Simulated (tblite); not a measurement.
C3H6F2: geometry relaxation

- system: C3H6F2
- method: GFN2-xTB geometry optimisation, gas phase (tblite 0.8.0)

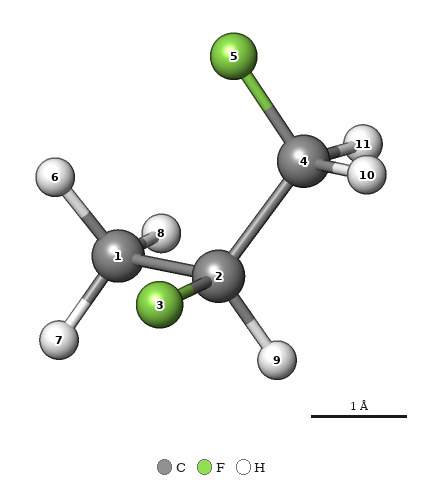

Fig. 1: The structure as given in the input (ball-and-stick view, seen at a tilt; atoms are numbered from 1 in the order of the input). Bond lengths as drawn: C–C 1.52 Å, C–F 1.35 Å and C–H 1.09 to 1.11 Å.

**The input**
```
{"job": {"xc": "GFN2-xTB", "basis": "xTB", "kind": "relax"}, "charge": 0, "multiplicity": 1}
C      1.175100     0.357200    -0.387500
C      0.027800    -0.601000    -0.110100
F     -0.366400    -1.151800    -1.278800
C     -1.152400     0.074900     0.565100
F     -1.545100     1.153900    -0.135900
H      0.839300     1.147800    -1.077200
H      1.995600    -0.163200    -0.875300
H      1.543300     0.828200     0.536800
H      0.395900    -1.434100     0.524400
H     -2.009200    -0.615200     0.633200
H     -0.898400     0.405900     1.579400
```

The first line tells a small driver script what to run in tblite; the rest is the geometry in Å.

Hardware: 1 CPU thread, shared host.

Launched with:
```bash
OMP_NUM_THREADS=1 python <driver script> task.json out
```

**Log**
```
step      E/eV     max force
  0    -515.48662    1.239
  1    -515.52532    0.227
  2    -515.52802    0.118
  3    -515.52971    0.102
  4    -515.53088    0.105
  5    -515.53219    0.098
  6    -515.53289    0.061
  7    -515.53339    0.072
  8    -515.53383    0.067
  9    -515.53430    0.062
 10    -515.53466    0.060
 11    -515.53493    0.048
 12    -515.53522    0.050
 13    -515.53559    0.062
 14    -515.53600    0.067
 15    -515.53639    0.062
 16    -515.53677    0.063
 17    -515.53718    0.056
 18    -515.53765    0.051
 19    -515.53813    0.062
 20    -515.53856    0.066
 21    -515.53898    0.053
 22    -515.53937    0.053
 23    -515.53967    0.041
 24    -515.53990    0.041
 25    -515.54009    0.041
 26    -515.54029    0.049
 27    -515.54047    0.044
 28    -515.54061    0.028
 29    -515.54061    0.028
 30    -515.54066    0.021
 31    -515.54072    0.015
 32    -515.54074    0.015
 33    -515.54083    0.025
 34    -515.54089    0.025
 35    -515.54094    0.017
 36    -515.54097    0.015
 37    -515.54100    0.011
 38    -515.54102    0.012
 39    -515.54103    0.009
 40    -515.54104    0.009
 41    -515.54104    0.007
 42    -515.54105    0.007
 43    -515.54105    0.007
 44    -515.54106    0.006
 45    -515.54106    0.006
 46    -515.54107    0.008
 47    -515.54108    0.010
 48    -515.54109    0.011
 49    -515.54110    0.014
 50    -515.54112    0.017
 51    -515.54115    0.015
 52    -515.54117    0.013
 53    -515.54119    0.011
 54    -515.54120    0.011
 55    -515.54121    0.010
 56    -515.54123    0.009
 57    -515.54124    0.008
 58    -515.54125    0.005
 59    -515.54125    0.004
 60    -515.54125    0.004
 61    -515.54126    0.004
```

**Trajectory as extended XYZ (Å, eV, eV/Å), 10 of the 12 frames kept, from step=0 to step=61**
```
11
Properties=species:S:1:pos:R:3:forces:R:3 step=0 energy=-515.48662
C     1.1751    0.3572   -0.3875    0.1610   0.7240  -0.0970
C     0.0278   -0.6010   -0.1101    0.9150   0.0350   0.8350
F    -0.3664   -1.1518   -1.2788   -0.3590  -0.4580  -0.7360
C    -1.1524    0.0749    0.5651   -0.2180  -0.6480   0.5810
F    -1.5451    1.1539   -0.1359   -0.2820   0.6740  -0.3330
H     0.8393    1.1478   -1.0772    0.0450  -0.2460   0.3140
H     1.9956   -0.1632   -0.8753   -0.0170  -0.0760   0.0790
H     1.5433    0.8282    0.5368   -0.2150  -0.2660  -0.3560
H     0.3959   -1.4341    0.5244   -0.2460   0.1440  -0.0880
H    -2.0092   -0.6152    0.6332    0.0870   0.0880  -0.1380
H    -0.8984    0.4059    1.5794    0.1290   0.0290  -0.0620
11
Properties=species:S:1:pos:R:3:forces:R:3 step=5 energy=-515.53219
C     1.1835    0.3705   -0.3962   -0.0590  -0.0370   0.0210
C     0.0499   -0.5976   -0.1011   -0.0860  -0.0360   0.0310
F    -0.3736   -1.1718   -1.2845    0.0140  -0.0400   0.0130
C    -1.1528    0.0679    0.5730   -0.0010   0.0000  -0.0080
F    -1.5569    1.1705   -0.1313    0.0060   0.0260   0.0380
H     0.8308    1.1511   -1.0653    0.0040   0.0040  -0.0030
H     2.0001   -0.1661   -0.8699    0.0320   0.0300  -0.0390
H     1.5354    0.8199    0.5268    0.0120   0.0070   0.0210
H     0.3845   -1.4354    0.5281   -0.0050   0.0500   0.0090
H    -2.0090   -0.6168    0.6149    0.0800   0.0350  -0.0330
H    -0.8865    0.4104    1.5796    0.0020  -0.0400  -0.0500
11
Properties=species:S:1:pos:R:3:forces:R:3 step=11 energy=-515.53493
C     1.1794    0.3676   -0.3967    0.0070   0.0150  -0.0220
C     0.0465   -0.6001   -0.1030    0.0050  -0.0010   0.0060
F    -0.3724   -1.1934   -1.2785    0.0250   0.0000   0.0200
C    -1.1512    0.0725    0.5666   -0.0060  -0.0150   0.0070
F    -1.5558    1.1866   -0.1184    0.0370  -0.0080   0.0010
H     0.8269    1.1515   -1.0609   -0.0250   0.0350  -0.0200
H     2.0011   -0.1550   -0.8771    0.0130  -0.0250  -0.0220
H     1.5326    0.8149    0.5276   -0.0060  -0.0080   0.0140
H     0.3794   -1.4262    0.5405    0.0040   0.0050   0.0110
H    -2.0013   -0.6151    0.5991   -0.0430   0.0190  -0.0080
H    -0.8798    0.3995    1.5749   -0.0120  -0.0170   0.0140
11
Properties=species:S:1:pos:R:3:forces:R:3 step=22 energy=-515.53937
C     1.1692    0.3727   -0.4073    0.0040   0.0000  -0.0020
C     0.0528   -0.6085   -0.0919   -0.0210   0.0220   0.0440
F    -0.3505   -1.2425   -1.2515   -0.0040   0.0300   0.0290
C    -1.1532    0.0702    0.5619   -0.0020  -0.0170   0.0080
F    -1.4990    1.2219   -0.0945    0.0200  -0.0180   0.0190
H     0.7987    1.1646   -1.0527   -0.0230  -0.0100  -0.0240
H     1.9799   -0.1444   -0.9110    0.0330  -0.0080  -0.0270
H     1.5404    0.8118    0.5138    0.0090  -0.0030   0.0150
H     0.4037   -1.4105    0.5735   -0.0290   0.0160  -0.0110
H    -2.0313   -0.5839    0.5425    0.0400  -0.0030  -0.0160
H    -0.9054    0.3514    1.5915   -0.0270  -0.0100  -0.0350
11
Properties=species:S:1:pos:R:3:forces:R:3 step=27 energy=-515.54047
C     1.1684    0.3736   -0.4105    0.0100   0.0010  -0.0060
C     0.0562   -0.6075   -0.0820    0.0130  -0.0120  -0.0200
F    -0.3479   -1.2510   -1.2358   -0.0060   0.0050  -0.0270
C    -1.1530    0.0696    0.5612    0.0000   0.0140   0.0060
F    -1.4764    1.2339   -0.0825   -0.0170   0.0130  -0.0060
H     0.7833    1.1618   -1.0525    0.0110   0.0010  -0.0090
H     1.9748   -0.1405   -0.9264   -0.0010  -0.0010   0.0020
H     1.5494    0.8129    0.5070    0.0070   0.0050  -0.0080
H     0.4073   -1.4054    0.5852    0.0000  -0.0070   0.0340
H    -2.0324   -0.5789    0.5134   -0.0060  -0.0160  -0.0080
H    -0.9241    0.3342    1.5969   -0.0100   0.0000   0.0430
11
Properties=species:S:1:pos:R:3:forces:R:3 step=33 energy=-515.54083
C     1.1700    0.3733   -0.4121   -0.0020  -0.0020  -0.0010
C     0.0571   -0.6073   -0.0815    0.0010   0.0160   0.0080
F    -0.3477   -1.2502   -1.2365    0.0050   0.0110   0.0220
C    -1.1535    0.0703    0.5626   -0.0010  -0.0070  -0.0030
F    -1.4775    1.2360   -0.0790    0.0000  -0.0020   0.0100
H     0.7852    1.1612   -1.0553    0.0070  -0.0090  -0.0030
H     1.9753   -0.1420   -0.9287   -0.0020  -0.0020   0.0060
H     1.5526    0.8149    0.5037    0.0020  -0.0040  -0.0100
H     0.4066   -1.4041    0.5901   -0.0060   0.0110  -0.0160
H    -2.0318   -0.5801    0.5084   -0.0010  -0.0060  -0.0020
H    -0.9309    0.3306    1.6023   -0.0030  -0.0060  -0.0100
11
Properties=species:S:1:pos:R:3:forces:R:3 step=38 energy=-515.54102
C     1.1720    0.3734   -0.4135   -0.0010   0.0030   0.0020
C     0.0570   -0.6034   -0.0806   -0.0020  -0.0040  -0.0020
F    -0.3470   -1.2470   -1.2348   -0.0080  -0.0010  -0.0090
C    -1.1556    0.0698    0.5635    0.0000   0.0030   0.0020
F    -1.4823    1.2369   -0.0737    0.0010   0.0020   0.0000
H     0.7911    1.1597   -1.0605   -0.0040   0.0000  -0.0040
H     1.9763   -0.1463   -0.9274   -0.0030  -0.0050   0.0050
H     1.5560    0.8169    0.5004    0.0030   0.0050   0.0030
H     0.4052   -1.4008    0.5898    0.0090   0.0000   0.0070
H    -2.0318   -0.5837    0.5068    0.0030   0.0010  -0.0070
H    -0.9355    0.3271    1.6040    0.0030  -0.0020   0.0030
11
Properties=species:S:1:pos:R:3:forces:R:3 step=49 energy=-515.54110
C     1.1718    0.3737   -0.4147   -0.0050   0.0010   0.0040
C     0.0572   -0.6029   -0.0799   -0.0010  -0.0030  -0.0020
F    -0.3488   -1.2457   -1.2342   -0.0010  -0.0040  -0.0010
C    -1.1554    0.0696    0.5649    0.0030  -0.0030  -0.0030
F    -1.4784    1.2399   -0.0686    0.0020   0.0010   0.0060
H     0.7913    1.1565   -1.0663    0.0020  -0.0070  -0.0080
H     1.9769   -0.1502   -0.9233   -0.0010   0.0130   0.0050
H     1.5522    0.8230    0.4980    0.0070  -0.0020   0.0000
H     0.4084   -1.4000    0.5896   -0.0050   0.0020   0.0010
H    -2.0318   -0.5828    0.5011    0.0000   0.0040   0.0020
H    -0.9380    0.3216    1.6074   -0.0010  -0.0020  -0.0040
11
Properties=species:S:1:pos:R:3:forces:R:3 step=55 energy=-515.54121
C     1.1701    0.3742   -0.4167    0.0050   0.0000  -0.0020
C     0.0575   -0.6036   -0.0795   -0.0020  -0.0010  -0.0010
F    -0.3502   -1.2475   -1.2327    0.0010  -0.0040  -0.0050
C    -1.1543    0.0687    0.5666   -0.0050   0.0040   0.0010
F    -1.4677    1.2471   -0.0567   -0.0050   0.0030   0.0000
H     0.7910    1.1479   -1.0796   -0.0060   0.0030   0.0010
H     1.9810   -0.1496   -0.9153    0.0080  -0.0050  -0.0020
H     1.5441    0.8338    0.4933   -0.0020   0.0030   0.0030
H     0.4103   -1.4004    0.5893   -0.0010  -0.0010   0.0070
H    -2.0340   -0.5781    0.4927   -0.0020   0.0000  -0.0030
H    -0.9424    0.3101    1.6126    0.0090  -0.0040   0.0010
11
Properties=species:S:1:pos:R:3:forces:R:3 step=61 energy=-515.54126
C     1.1700    0.3741   -0.4177   -0.0020  -0.0010   0.0000
C     0.0575   -0.6040   -0.0798    0.0000   0.0010   0.0000
F    -0.3498   -1.2490   -1.2326    0.0030   0.0000   0.0020
C    -1.1542    0.0689    0.5667    0.0010  -0.0010   0.0000
F    -1.4655    1.2503   -0.0518    0.0000   0.0000   0.0010
H     0.7900    1.1451   -1.0836    0.0020  -0.0010   0.0010
H     1.9834   -0.1498   -0.9126   -0.0030   0.0000   0.0010
H     1.5407    0.8379    0.4918   -0.0020  -0.0010  -0.0020
H     0.4098   -1.4000    0.5905   -0.0010   0.0020  -0.0020
H    -2.0351   -0.5759    0.4894    0.0000   0.0000   0.0000
H    -0.9414    0.3050    1.6137    0.0010   0.0000   0.0000
```

**Key numbers**

```json
{"quantity": "outcome", "value": "converged"}
{"quantity": "total energy", "value": "−515.5413 eV"}
{"quantity": "peak memory", "value": "0.18 GiB"}
```

Timing: the GFN2-xTB geometry optimisation behind this (11 atoms in its input) needed 0.19 s of wall time on one thread of Arm Neoverse V1. The machine was shared with other jobs.
